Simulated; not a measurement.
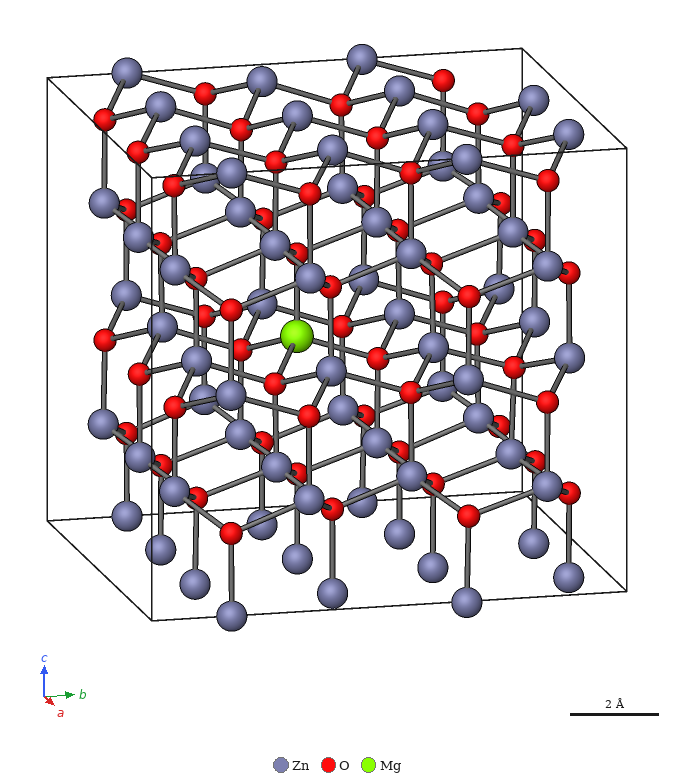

**Figure 1.** The input geometry (ball-and-stick view of the cell of the calculation, seen slightly off an axis). Near neighbours in the crystal (not all of them lie inside the picture): Zn has 4 O at 1.89 to 2.04 Å; O has 4 Zn at 1.89 to 2.04 Å; O has 1 Mg at 1.93 to 2.01 Å and 3 Zn at 1.92 to 1.99 Å; O has 3 Zn at 1.94 to 2.01 Å; Mg has 4 O at 1.93 to 2.01 Å.

## Geometry relaxation of Zn₄₆MgO₄₈ (charge −1) (part 1 of 3)

- system: Zn₄₆MgO₄₈ (defect cell, 95 atoms in the cell, total charge −1)
- method: DFT, PBEsol, PAW, plane waves

Input file:
```yaml
crystal:
  lattice:
    - [9.689772, 0.000000, 0.000000]
    - [0.000000, 11.188785, 0.000000]
    - [0.000000, 0.000000, 10.429038]
  atoms:
    - { symbol: Zn, position: [0.165765, 0.081530, 0.250323] }
    - { symbol: Zn, position: [0.168300, 0.083079, 0.749535] }
    - { symbol: Zn, position: [0.998371, 0.331475, 0.251234] }
    - { symbol: Zn, position: [0.999923, 0.333541, 0.751460] }
    - { symbol: Zn, position: [0.498187, 0.085492, 0.250387] }
    - { symbol: Zn, position: [0.502783, 0.081231, 0.748072] }
    - { symbol: Zn, position: [0.334107, 0.333237, 0.248491] }
    - { symbol: Zn, position: [0.329306, 0.334502, 0.749185] }
    - { symbol: Zn, position: [0.167388, 0.586197, 0.249156] }
    - { symbol: Zn, position: [0.167805, 0.584890, 0.749583] }
    - { symbol: Zn, position: [0.000686, 0.832416, 0.248628] }
    - { symbol: Zn, position: [0.998574, 0.833817, 0.745001] }
    - { symbol: Zn, position: [0.832893, 0.084652, 0.248863] }
    - { symbol: Zn, position: [0.834839, 0.085519, 0.748966] }
    - { symbol: Zn, position: [0.668378, 0.335825, 0.249962] }
    - { symbol: Zn, position: [0.667516, 0.332695, 0.750593] }
    - { symbol: Zn, position: [0.501377, 0.583852, 0.250755] }
    - { symbol: Zn, position: [0.501764, 0.583357, 0.748772] }
    - { symbol: Zn, position: [0.333657, 0.834530, 0.252197] }
    - { symbol: Zn, position: [0.334957, 0.834732, 0.748387] }
    - { symbol: Zn, position: [0.830602, 0.584481, 0.249886] }
    - { symbol: Zn, position: [0.831219, 0.583122, 0.752130] }
    - { symbol: Zn, position: [0.663728, 0.830270, 0.245868] }
    - { symbol: Zn, position: [0.665459, 0.833835, 0.746621] }
    - { symbol: Zn, position: [0.999549, 0.166692, 0.497916] }
    - { symbol: Zn, position: [0.001328, 0.167934, 0.999871] }
    - { symbol: Zn, position: [0.331673, 0.169394, 0.500968] }
    - { symbol: Zn, position: [0.337338, 0.164753, 0.999747] }
    - { symbol: Zn, position: [0.167183, 0.415501, 0.500053] }
    - { symbol: Zn, position: [0.165998, 0.415756, 0.001174] }
    - { symbol: Zn, position: [0.000429, 0.666258, 0.500104] }
    - { symbol: Zn, position: [0.998778, 0.663372, 0.997279] }
    - { symbol: Zn, position: [0.667320, 0.167470, 0.500093] }
    - { symbol: Zn, position: [0.670001, 0.163677, 0.997359] }
    - { symbol: Zn, position: [0.502637, 0.415875, 0.999967] }
    - { symbol: Zn, position: [0.331065, 0.668627, 0.497622] }
    - { symbol: Zn, position: [0.332895, 0.668543, 0.001108] }
    - { symbol: Zn, position: [0.165457, 0.914744, 0.500240] }
    - { symbol: Zn, position: [0.830854, 0.415035, 0.498005] }
    - { symbol: Zn, position: [0.835664, 0.416748, 0.997573] }
    - { symbol: Zn, position: [0.669408, 0.665719, 0.498306] }
    - { symbol: Zn, position: [0.669074, 0.664501, 0.001337] }
    - { symbol: Zn, position: [0.500783, 0.915776, 0.501305] }
    - { symbol: Zn, position: [0.497090, 0.914929, 0.000464] }
    - { symbol: Zn, position: [0.835084, 0.915849, 0.495514] }
    - { symbol: Zn, position: [0.831734, 0.914751, 0.999204] }
    - { symbol: O, position: [0.997337, 0.167490, 0.185548] }
    - { symbol: O, position: [0.998276, 0.167565, 0.689863] }
    - { symbol: O, position: [0.330913, 0.167070, 0.188369] }
    - { symbol: O, position: [0.331666, 0.165211, 0.689345] }
    - { symbol: O, position: [0.170945, 0.414593, 0.187423] }
    - { symbol: O, position: [0.170709, 0.417486, 0.691580] }
    - { symbol: O, position: [0.997977, 0.667482, 0.191550] }
    - { symbol: O, position: [0.998800, 0.668345, 0.687355] }
    - { symbol: O, position: [0.665920, 0.167792, 0.190170] }
    - { symbol: O, position: [0.667962, 0.165955, 0.686829] }
    - { symbol: O, position: [0.499410, 0.416311, 0.190943] }
    - { symbol: O, position: [0.498943, 0.415946, 0.687475], spin: 0.111 }
    - { symbol: O, position: [0.333053, 0.667937, 0.186077] }
    - { symbol: O, position: [0.335982, 0.664400, 0.687477] }
    - { symbol: O, position: [0.166097, 0.915130, 0.189966], spin: 0.111 }
    - { symbol: O, position: [0.167704, 0.918458, 0.692720] }
    - { symbol: O, position: [0.834667, 0.416439, 0.187158] }
    - { symbol: O, position: [0.829108, 0.413399, 0.687825] }
    - { symbol: O, position: [0.665868, 0.665978, 0.189014] }
    - { symbol: O, position: [0.665716, 0.662667, 0.686308] }
    - { symbol: O, position: [0.498627, 0.917706, 0.185031] }
    - { symbol: O, position: [0.499800, 0.916341, 0.684956] }
    - { symbol: O, position: [0.833607, 0.915381, 0.189866] }
    - { symbol: O, position: [0.835753, 0.914165, 0.687443] }
    - { symbol: O, position: [0.164436, 0.085600, 0.439162] }
    - { symbol: O, position: [0.167308, 0.084607, 0.937269], spin: 0.111 }
    - { symbol: O, position: [0.996888, 0.331472, 0.439206] }
    - { symbol: O, position: [0.999124, 0.332852, 0.941489] }
    - { symbol: O, position: [0.494804, 0.085008, 0.437191] }
    - { symbol: O, position: [0.500434, 0.081077, 0.939399] }
    - { symbol: O, position: [0.333309, 0.334827, 0.438992], spin: 0.111 }
    - { symbol: O, position: [0.333389, 0.335244, 0.935914] }
    - { symbol: O, position: [0.166019, 0.584192, 0.437597] }
    - { symbol: O, position: [0.166934, 0.582152, 0.937538] }
    - { symbol: O, position: [0.000127, 0.832894, 0.438452] }
    - { symbol: O, position: [0.998134, 0.834482, 0.937876], spin: 0.111 }
    - { symbol: O, position: [0.831911, 0.085860, 0.438300] }
    - { symbol: O, position: [0.831357, 0.083685, 0.938580] }
    - { symbol: O, position: [0.669406, 0.331933, 0.438210], spin: 0.111 }
    - { symbol: O, position: [0.668495, 0.334432, 0.938419] }
    - { symbol: O, position: [0.499444, 0.586436, 0.439933], spin: 0.111 }
    - { symbol: O, position: [0.499742, 0.585097, 0.938141] }
    - { symbol: O, position: [0.332104, 0.831750, 0.441308] }
    - { symbol: O, position: [0.333536, 0.833271, 0.938244], spin: 0.111 }
    - { symbol: O, position: [0.834262, 0.581696, 0.439656] }
    - { symbol: O, position: [0.829839, 0.582789, 0.934149] }
    - { symbol: O, position: [0.664602, 0.836985, 0.440892] }
    - { symbol: O, position: [0.663771, 0.834627, 0.941660] }
    - { symbol: Mg, position: [0.499145, 0.415895, 0.501984], spin: 0.111 }
  symmetry: { detect: false }
kpoints:
  mp_grid: { grid: [1, 1, 1], shift: [0.25, 0.25, 0.25] }
hamiltonian:
  xc: pbesol
total_charge: -1
magnetization:
  spin_polarized: true
scf:
  occupations: { method: fermi_dirac, width: 0.01 }
relax:
  f_tol: 0.03
  max_steps: 80
  escape_saddle: false
  adjacent_minimum: "off"
output:
  forces: true
  eigenvalues: true
  populations: true
  charged_corrections: { epsilon: 8.3 }
  write_density: true
  write_potential: true
  elf: true
  volumetric_format: npy
```

Machine: 1 × NVIDIA H100 80GB HBM3, 4 threads of AMD EPYC, 65 GiB of memory available, shared host.

Launch command:
```bash
dft run in.yaml --threads 4 --pin off --max-ram 61750MiB --runs-dir r --events-out ev --progress --plain --backend cuda --devices 0, --max-vram 37GiB
```

Output:
```
Pseudopotentials: kind: paw
Functional definition: PBEsol
  exchange = pbesol_x
  correlation = pbesol_c
Crystal: 95 atoms, lattice volume = 1130.683 Å³
Basis set: ecut = 420 eV, 22135 PW (Γ), exchange–correlation on 144×150×144 points (8 copies of the dense FFT grid, shifted against one another)
Bands: 521, of which v1, the nominal top of the filled ones, is band 426 counted from 1 (425 counted from 0)
Symmetry: 1 space group operations
k-points: 1
Non-local potential: Zn, projectors of the file, l = 0: 2, l = 1: 2, l = 2: 3, l = 3: 1
Non-local potential: O, projectors of the file, l = 0: 2, l = 1: 2, l = 2: 1
Non-local potential: Mg, projectors of the file, l = 0: 3, l = 1: 2, l = 2: 1
PAW form: soft (Blöchl's): semilocal exchange-correlation on the pseudo side does not see the compensation charge
PAW frozen core: Zn, regenerated for the run's functional, and the local potential with it (the file was generated under x = pbe(κ = 0.804, μ = 0.2195149727645171), c = pbe(β = 0.06672455060314922))
PAW frozen core: O, regenerated for the run's functional, and the local potential with it (the file was generated under x = pbe(κ = 0.804, μ = 0.2195149727645171), c = pbe(β = 0.06672455060314922))
PAW frozen core: Mg, regenerated for the run's functional, and the local potential with it (the file was generated under x = pbe(κ = 0.804, μ = 0.2195149727645171), c = pbe(β = 0.06672455060314922))
PAW one-centre angular grid: Zn, 590 points (default); XC on 64 Gauss nodes
PAW one-centre angular grid: O, 110 points (default); XC on 64 Gauss nodes
PAW one-centre angular grid: Mg, 110 points (default); XC on 64 Gauss nodes
Initial density: superposition of atomic densities (chi_scale 0.1, normalization cell, long waves kept (reshape's long-wave potential 0.37 eV rms))
Starting moments: Σ|m| = 0.999 μB on 9 of 95 sites
Initial wavefunctions: pseudopotential atomic-orbital guess
Functional: x = pbesol(κ = 0.804, μ = 0.12345679012345678), c = pbesol(β = 0.046)
SCF iter   1: F=—  HF=-179780.427059 eV  |F-HF|=—  |Δ(HF+E_count)|=         —  Δρ=4.93e-2 (↑4.83e-2 ↓4.93e-2)  dr2=5.88e1  dr2_m=2.59e-1  M=0.996 μB ∫|m|=1.145 μB  β_m=0.30  ethr=3.10e-3  ⟨swp⟩=6.0  Hψ=4418  notcnv=0
preconditioner: auto → Resta (q_TF=auto, 2.602 Å⁻¹)  ε∞=6.4  [insulator: Δε(μ)=0.114 eV  Ē_g=13.751 eV  σ=0.010 eV  W_gap=0.99  n_scr=336 (ndim 8)  ℏωp=32.1 eV  f_vac=0.006  D(μ)=0.93/eV (n_scr^D=0)  ε∞_Penn≈6.4]
spin=Collinear: Resta preconditioning applied to the charge; magnetization (m = ρ↑ − ρ↓) channel mixes plain (no charge-response kernel on spin).
SCF iter   2: F=—  HF=-179766.476088 eV  |F-HF|=—  |Δ(HF+E_count)|=    1.40e1  Δρ=2.72e-2 (↑2.52e-2 ↓2.72e-2)  dr2=1.88e1  dr2_m=3.13e-1  M=1.000 μB ∫|m|=1.162 μB  β_m=0.30  ethr=3.10e-3  ⟨swp⟩=2.0  Hψ=1955  notcnv=0  defer=182
SCF iter   3: F=—  HF=-179762.776629 eV  |F-HF|=—  |Δ(HF+E_count)|=    3.70e0  Δρ=1.63e-2 (↑1.07e-2 ↓1.63e-2)  dr2=7.46e0  dr2_m=2.59e-1  M=1.000 μB ∫|m|=1.167 μB  β_m=0.30  ethr=2.20e-3  ⟨swp⟩=2.5  Hψ=2011  notcnv=0  defer=182
SCF iter   4: F=—  HF=-179761.446813 eV  |F-HF|=—  |Δ(HF+E_count)|=    1.33e0  Δρ=9.63e-3 (↑6.07e-3 ↓9.63e-3)  dr2=2.81e0  dr2_m=1.20e-1  M=1.000 μB ∫|m|=1.153 μB  β_m=0.30  ethr=8.77e-4  ⟨swp⟩=2.0  Hψ=1624  notcnv=0  defer=182
SCF iter   5: F=—  HF=-179761.164498 eV  |F-HF|=—  |Δ(HF+E_count)|=   2.82e-1  Δρ=1.37e-2 (↑3.94e-3 ↓1.37e-2)  dr2=3.69e0  dr2_m=3.62e-1  M=1.000 μB ∫|m|=1.188 μB  β_m=0.30  ethr=3.30e-4  ⟨swp⟩=2.5  Hψ=1965  notcnv=0  defer=182
SCF iter   6: F=—  HF=-179761.082768 eV  |F-HF|=—  |Δ(HF+E_count)|=   8.17e-2  Δρ=1.06e-2 (↑3.08e-3 ↓1.06e-2)  dr2=2.19e0  dr2_m=2.10e-1  M=1.000 μB ∫|m|=1.178 μB  β_m=0.30  ethr=3.30e-4  ⟨swp⟩=2.0  Hψ=1623  notcnv=0  defer=182
SCF iter   7: F=—  HF=-179761.066805 eV  |F-HF|=—  |Δ(HF+E_count)|=   1.60e-2  Δρ=7.78e-3 (↑2.96e-3 ↓7.78e-3)  dr2=1.37e0  dr2_m=9.04e-2  M=1.000 μB ∫|m|=1.157 μB  β_m=0.30  ethr=2.57e-4  ⟨swp⟩=1.0  Hψ=1030  notcnv=0  defer=182
SCF iter   8: F=—  HF=-179761.132743 eV  |F-HF|=—  |Δ(HF+E_count)|=   6.59e-2  Δρ=8.72e-3 (↑1.82e-3 ↓8.72e-3)  dr2=1.04e0  dr2_m=2.14e-1  M=1.000 μB ∫|m|=1.177 μB  β_m=0.30  ethr=1.61e-4  ⟨swp⟩=2.0  Hψ=1624  notcnv=0  defer=182
SCF iter   9: F=—  HF=-179761.119818 eV  |F-HF|=—  |Δ(HF+E_count)|=   1.29e-2  Δρ=6.40e-3 (↑6.23e-4 ↓6.40e-3)  dr2=6.42e-1  dr2_m=1.08e-1  M=1.000 μB ∫|m|=1.167 μB  β_m=0.30  ethr=1.23e-4  ⟨swp⟩=1.5  Hψ=1409  notcnv=0  defer=182
SCF iter  10: F=—  HF=-179761.100446 eV  |F-HF|=—  |Δ(HF+E_count)|=   1.94e-2  Δρ=5.06e-3 (↑4.97e-4 ↓5.06e-3)  dr2=4.57e-1  dr2_m=6.14e-2  M=1.000 μB ∫|m|=1.154 μB  β_m=0.30  ethr=7.54e-5  ⟨swp⟩=2.0  Hψ=1423  notcnv=0  defer=182
SCF iter  11: F=—  HF=-179761.101928 eV  |F-HF|=—  |Δ(HF+E_count)|=   1.48e-3  Δρ=4.08e-3 (↑6.74e-4 ↓4.08e-3)  dr2=3.64e-1  dr2_m=3.29e-2  M=1.000 μB ∫|m|=1.156 μB  β_m=0.30  ethr=5.37e-5  ⟨swp⟩=1.5  Hψ=861  notcnv=0  defer=182
Mixer restart at iter 11: flushing history
spin-set hold released at iteration 11 (site moments contracting): the magnetisation degrees of freedom join the quasi-Newton model from the next iteration; the mixer history was flushed
SCF iter  12: F=—  HF=-179761.144001 eV  |F-HF|=—  |Δ(HF+E_count)|=   4.21e-2  Δρ=9.90e-3 (↑9.74e-4 ↓9.90e-3)  dr2=1.59e0  dr2_m=2.35e-1  M=1.000 μB ∫|m|=1.189 μB  β_m=0.16  ethr=4.27e-5  ⟨swp⟩=2.0  Hψ=1623  notcnv=0  defer=182  recentre
SCF iter  13: F=—  HF=-179761.092520 eV  |F-HF|=—  |Δ(HF+E_count)|=   5.15e-2  Δρ=2.09e-3 (↑5.20e-4 ↓2.09e-3)  dr2=9.34e-2  dr2_m=9.46e-3  M=1.000 μB ∫|m|=1.152 μB  β_m=0.16  ethr=4.27e-5  ⟨swp⟩=2.0  Hψ=1792  notcnv=0  defer=182
SCF iter  14: F=—  HF=-179761.092725 eV  |F-HF|=—  |Δ(HF+E_count)|=   2.06e-4  Δρ=6.98e-4 (↑4.60e-4 ↓6.98e-4)  dr2=5.26e-3  dr2_m=1.86e-3  M=1.000 μB ∫|m|=1.148 μB  β_m=0.31  ethr=1.10e-5  ⟨swp⟩=1.0  Hψ=860  notcnv=0  defer=182
SCF iter  15: F=—  HF=-179761.091906 eV  |F-HF|=—  |Δ(HF+E_count)|=   8.20e-4  Δρ=1.13e-3 (↑3.14e-4 ↓1.13e-3)  dr2=1.63e-2  dr2_m=3.92e-3  M=1.000 μB ∫|m|=1.151 μB  β_m=0.09  ethr=6.18e-7  ⟨swp⟩=2.0  Hψ=1707  notcnv=0  defer=182
SCF iter  16: F=—  HF=-179761.092976 eV  |F-HF|=—  |Δ(HF+E_count)|=   1.07e-3  Δρ=8.67e-4 (↑2.85e-4 ↓8.67e-4)  dr2=1.02e-2  dr2_m=2.08e-3  M=1.000 μB ∫|m|=1.151 μB  β_m=0.22  ethr=6.18e-7  ⟨swp⟩=2.0  Hψ=1615  notcnv=0  defer=182
SCF iter  17: F=—  HF=-179761.093817 eV  |F-HF|=—  |Δ(HF+E_count)|=   8.41e-4  Δρ=7.19e-4 (↑1.54e-4 ↓7.19e-4)  dr2=6.16e-3  dr2_m=1.67e-3  M=1.000 μB ∫|m|=1.155 μB  β_m=0.37  ethr=6.18e-7  ⟨swp⟩=2.0  Hψ=1616  notcnv=0  defer=182
SCF iter  18: F=—  HF=-179761.093849 eV  |F-HF|=—  |Δ(HF+E_count)|=   3.21e-5  Δρ=5.08e-4 (↑8.14e-5 ↓5.08e-4)  dr2=4.76e-3  dr2_m=5.43e-4  M=1.000 μB ∫|m|=1.156 μB  β_m=0.39  ethr=6.18e-7  ⟨swp⟩=2.0  Hψ=1240  notcnv=0  defer=182
SCF iter  19: F=—  HF=-179761.093715 eV  |F-HF|=—  |Δ(HF+E_count)|=   1.34e-4  Δρ=1.52e-4 (↑3.22e-5 ↓1.52e-4)  dr2=3.87e-4  dr2_m=6.45e-5  M=1.000 μB ∫|m|=1.155 μB  β_m=0.53  ethr=5.59e-7  ⟨swp⟩=1.0  Hψ=860  notcnv=0  defer=182
SCF iter  20: F=—  HF=-179761.093718 eV  |F-HF|=—  |Δ(HF+E_count)|=   3.21e-6  Δρ=1.38e-4 (↑1.34e-5 ↓1.38e-4)  dr2=3.09e-4  dr2_m=4.43e-5  M=1.000 μB ∫|m|=1.156 μB  β_m=0.57  ethr=4.55e-8  ⟨swp⟩=2.0  Hψ=1238  notcnv=0  defer=182
relax step   1: F+E_penalty+E_count = -179761.09371263 eV  Δ(F+E_penalty+E_count) = +0.000e0 eV  max|allowed force component| = 1.358e0 eV/Å  Δτ_max = 0.0000 Å  (25 SCF iters, dr2 threshold 2.25e-5 eV, accepted)
Initial density: handed on by an earlier stage of this run
Starting moments: Σ|m| = 0.999 μB on 9 of 95 sites; this step starts from the density that it was given
Initial wavefunctions: those handed on with the density
preconditioner: auto → Resta (q_TF=auto, 2.602 Å⁻¹)  ε∞=7.4  [insulator: Δε(μ)=0.049 eV  Ē_g=12.651 eV  σ=0.010 eV  W_gap=0.84  n_scr=336 (ndim 8)  ℏωp=32.1 eV  f_vac=0.037  D(μ)=14.79/eV (n_scr^D=80)  ε∞_Penn≈7.4]
spin=Collinear: Resta preconditioning applied to the charge; magnetization (m = ρ↑ − ρ↓) channel mixes plain (no charge-response kernel on spin).
relax step   2: F+E_penalty+E_count = -179761.86818502 eV  Δ(F+E_penalty+E_count) = -7.745e-1 eV  max|allowed force component| = 9.412e-1 eV/Å  Δτ_max = 0.0764 Å  (10 SCF iters, dr2 threshold 1.00e-4 eV, accepted)
preconditioner: auto → Resta (q_TF=auto, 2.602 Å⁻¹)  ε∞=7.4  [insulator: Δε(μ)=0.071 eV  Ē_g=12.670 eV  σ=0.010 eV  W_gap=0.94  n_scr=336 (ndim 8)  ℏωp=32.1 eV  f_vac=0.040  D(μ)=6.62/eV (n_scr^D=18)  ε∞_Penn≈7.4]
spin=Collinear: Resta preconditioning applied to the charge; magnetization (m = ρ↑ − ρ↓) channel mixes plain (no charge-response kernel on spin).
relax step   3: F+E_penalty+E_count = -179762.32945439 eV  Δ(F+E_penalty+E_count) = -4.613e-1 eV  max|allowed force component| = 5.778e-1 eV/Å  Δτ_max = 0.2000 Å  (11 SCF iters, dr2 threshold 5.54e-5 eV, accepted)
preconditioner: auto → Resta (q_TF=auto, 2.602 Å⁻¹)  ε∞=7.4  [insulator: Δε(μ)=0.052 eV  Ē_g=12.659 eV  σ=0.010 eV  W_gap=0.86  n_scr=336 (ndim 8)  ℏωp=32.1 eV  f_vac=0.039  D(μ)=12.97/eV (n_scr^D=64)  ε∞_Penn≈7.4]
spin=Collinear: Resta preconditioning applied to the charge; magnetization (m = ρ↑ − ρ↓) channel mixes plain (no charge-response kernel on spin).
```

Timing: the PBEsol relaxation behind this (95 atoms in its input) took 30 s of wall time on one NVIDIA H100 GPU, with 4 threads of AMD EPYC 7R13. The machine was shared, so the time is rough. The program was a development build.
